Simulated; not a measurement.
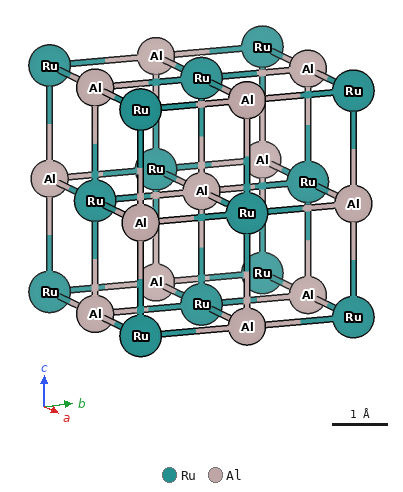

Figure 1. The input geometry (ball-and-stick view of the cell 4 times as large as that of the calculation, set on its symmetry axes, seen slightly off an axis).

# Single-point calculation of AlRu

The run: single-point calculation of AlRu (2 atoms in the cell). Method and program: DFT, PBE, PAW with the program's default frozen-core files, scalar-relativistic, no spin polarisation.

Its volume is 0.62 times that of the source entry. It belongs to a series of runs on one base structure; here: volume scaled by 0.62, to set the pressure.

## Input file
```yaml
crystal:
  lattice:
    - [0.0, 2.1256510175, 2.1256510175]
    - [2.1256510175, 0.0, 2.1256510175]
    - [2.1256510175, 2.1256510175, 0.0]
  atoms:
    - { symbol: Ru, position: [0.0, 0.0, 0.0] }
    - { symbol: Al, position: [0.5, 0.5, 0.5] }
kpoints:
  mp_grid: { grid: [15, 15, 15] }
scf:
  occupations: { method: fermi_dirac, width: 0.1 }
hamiltonian:
  xc: pbe
  pseudopotentials: { kind: paw }
output:
  forces: true
  stress: true
  eigenvalues: true
```

Machine: 1 thread of Intel Xeon @ 2.90GHz (Ice Lake), 64 GiB of memory available, shared host.

Command:
```bash
dft run input.yaml --threads 1 --pin off --max-ram 3584MiB --backend cpu --events-out ev --progress --plain --runs-dir out
```

## What the program printed
```
Engine: dft, x86_64-unknown-linux-gnu
Pseudopotentials: kind: paw
Pseudopotential: Ru, paw, valence charge 16, recommended cutoff 420 eV (normal), Ru.paw
Pseudopotential: Al, paw, valence charge 3, recommended cutoff 420 eV (normal), Al.paw
Functional definition: PBE
  parameter kappa = 0.804
  parameter beta = 0.06672455060314922
  exchange = pbe_x(kappa = kappa, mu = beta*pi^2/3)
  correlation = pbe_c(beta = beta)
Crystal: 2 atoms, lattice volume = 19.209 Å³
Basis set: ecut = 420 eV, 339 PW (Γ), exchange–correlation on 48×48×48 points (8 copies of the dense FFT grid, shifted against one another)
Bands: 14, of which v1, the nominal top of the filled ones, is band 10 counted from 1 (9 counted from 0)
Symmetry: 48 space group operations
Space group: Fm-3m (ITA 225), of the structure as read, at distance tolerance 2.7e-5 Å
k-points: 120 of 3375
Non-local potential: Ru, projectors of the file, l = 0: 3, l = 1: 2, l = 2: 2, l = 3: 1
Non-local potential: Al, projectors of the file, l = 0: 2, l = 1: 2, l = 2: 1
PAW form: soft (Blöchl's): semilocal exchange-correlation on the pseudo side does not see the compensation charge
PAW one-centre angular grid: Ru, 590 points (default); XC on 64 Gauss nodes
PAW one-centre angular grid: Al, 110 points (default); XC on 64 Gauss nodes
Initial density: superposition of atomic densities (neutral atoms: chi_scale 0, normalization atom), corrected by the library's trained network
Initial wavefunctions: pseudopotential atomic-orbital guess
Functional: x = pbe(κ = 0.804, μ = 0.2195149727645171), c = pbe(β = 0.06672455060314922)
SCF iter   1: F=—  HF=-6411.430369 eV  |F-HF|=—  |Δ(HF+E_count)|=         —  Δρ=2.20e-2  dr2=6.89e-2  ethr=1.77e-3  ⟨swp⟩=5.0  Hψ=9684  notcnv=0
preconditioner: auto → none  [metal: Δε(μ)=0.029 eV  Ē_g=12.029 eV  σ=0.100 eV  W_gap=0.07  n_scr=8 (ndim 8)  ℏωp=28.1 eV  f_vac=0.000  D(μ)=0.68/eV (n_scr^D=0)  sad-step TF]
SCF iter   2: F=—  HF=-6411.417879 eV  |F-HF|=—  |Δ(HF+E_count)|=   1.25e-2  Δρ=9.45e-3  dr2=8.16e-3  ethr=3.63e-4  ⟨swp⟩=1.9  Hψ=2918  notcnv=0
SCF iter   3: F=—  HF=-6411.411936 eV  |F-HF|=—  |Δ(HF+E_count)|=   5.94e-3  Δρ=2.04e-3  dr2=2.84e-4  ethr=4.29e-5  ⟨swp⟩=2.3  Hψ=2762  notcnv=0
SCF iter   4: F=—  HF=-6411.411649 eV  |F-HF|=—  |Δ(HF+E_count)|=   2.88e-4  Δρ=2.13e-4  dr2=6.86e-6  ethr=1.50e-6  ⟨swp⟩=2.0  Hψ=2667  notcnv=0
SCF iter   5: F=—  HF=-6411.411635 eV  |F-HF|=—  |Δ(HF+E_count)|=   1.42e-5  Δρ=1.33e-5  dr2=2.71e-8  ethr=3.61e-8  ⟨swp⟩=3.0  Hψ=2849  notcnv=0
SCF iter   6: F=-6411.411635 eV  HF=-6411.411635 eV  |F-HF|=6.09e-11  |Δ(HF+E_count)|=   3.31e-9  Δρ=7.59e-7  dr2=2.79e-11  ethr=1.43e-10  ⟨swp⟩=2.7  Hψ=6231  notcnv=0
the search or the solves at the SCF's close seem to have found levels that the self-consistency loop had missed (the run counts 1). By its estimate they hold under 1e-12 electrons; where the run keeps them, the occupations were computed again with them
SCF 1 converged in 6 iterations: F = -6411.411635 eV  dr2 = 2.79e-11
  greatest PAW one-centre occupation: 1.001 electrons in one spin orbital (limit 2), on the Ru atom at site 0 (counted from 0), in its partial waves of l = 1
```

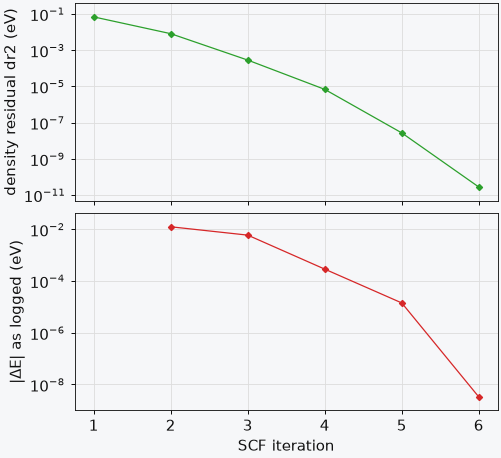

Figure 2. Convergence of the self-consistent field: density residual dr2 and size of the energy change against the SCF iteration. The residual falls at every step.

```
SCF converged after 6 iterations
Free energy (F): -6411.411635 eV
Harris-Foulkes:  -6411.411635 eV  (|F-HF|=6.09e-11)
Internal energy: -6411.387933 eV  (E = F + TS)
E sigma→0 (E₀):  -6411.399784 eV
Entropy (-TS):   -0.023702 eV (-11.851 meV/atom)
Fermi energy:    24.363536 eV
--- Per-component energies (eV) ---
  E_band       = 11.141486
  E_kinetic    = 574.775571
  E_local      = -1470.032731  (includes V_loc(G=0)·N_el)
  E_nonlocal   = 366.871008
  E_hartree    = 527.975335
  E_xc         = -240.942024
  E_vxc        = -282.097939  (∫ρ·V_xc dr)
  E_paw        = -3935.212214  (= ΣΔE_a)
  E_vpaw       = -234.324658  (= ΣTr[D̂ρ^β])
  E_aug_tail   = -0.000178  (compensation charges beyond the density's cutoff)
  E_ewald      = -2234.822700
  E_smearing   = -0.023702  (= −TS)
  E_closure    = 0.000000  (closes the sum)
  Σ components = -6411.411635   (vs F -6411.411635, Δ=0.00e0)
--- Forces (eV/Å), atoms counted from 1 ---
  atom   1  Ru    -0.00000000     0.00000000    -0.00000000
  atom   2  Al     0.00000000    -0.00000000     0.00000000
  max |Σ_I F_I| component: 3.94e-31 eV/Å
--- Stress (GPa, compression-positive) ---
      185.721279       0.000000       0.000000
       -0.000000     185.721279       0.000000
        0.000000      -0.000000     185.721279
  P = ⅓ Tr σ = 185.7213 GPa (1857.213 kbar)
--- Band table (eV; the first three rows and the last of 120) ---
  k-point 0: bands = ["-48.0012", "-18.1257", "-18.1257", "-18.1257", "12.3585", "19.9957", "19.9957", "19.9957", "20.9275", "20.9275", "33.7510", "33.7510", "33.7510", "33.8288"]
  k-point 1: bands = ["-47.9990", "-18.1462", "-18.1293", "-18.1293", "12.4987", "19.8957", "20.0621", "20.0621", "20.8976", "20.8976", "33.5539", "33.9557", "33.9557", "34.0578"]
  k-point 2: bands = ["-47.9927", "-18.2037", "-18.1394", "-18.1394", "12.9065", "19.6372", "20.1660", "20.1660", "20.9175", "20.9175", "33.0007", "34.5394", "34.5394", "34.5874"]
  k-point 119: bands = ["-47.9396", "-18.4255", "-18.4077", "-18.3048", "17.0604", "18.3594", "18.7625", "20.5055", "24.3578", "26.4568", "27.1819", "27.7431", "30.9813", "38.2340"]
```

## Results in brief

| quantity | value |
| --- | --- |
| outcome | converged |
| space group (tolerance 0.01 Å) | Fm-3m (225) |
| electrons treated | 19 |
| free energy | −6411.4116 eV |
| Fermi energy | 24.364 eV |
| pressure | 185.72 GPa |
| largest force (length of the vector) | under 0.001 eV/Å |
| wall time | 2.5 s |
| peak memory | 0.35 GiB |

The cell is under a pressure of 186 GPa at this level, so it is not at its equilibrium volume.
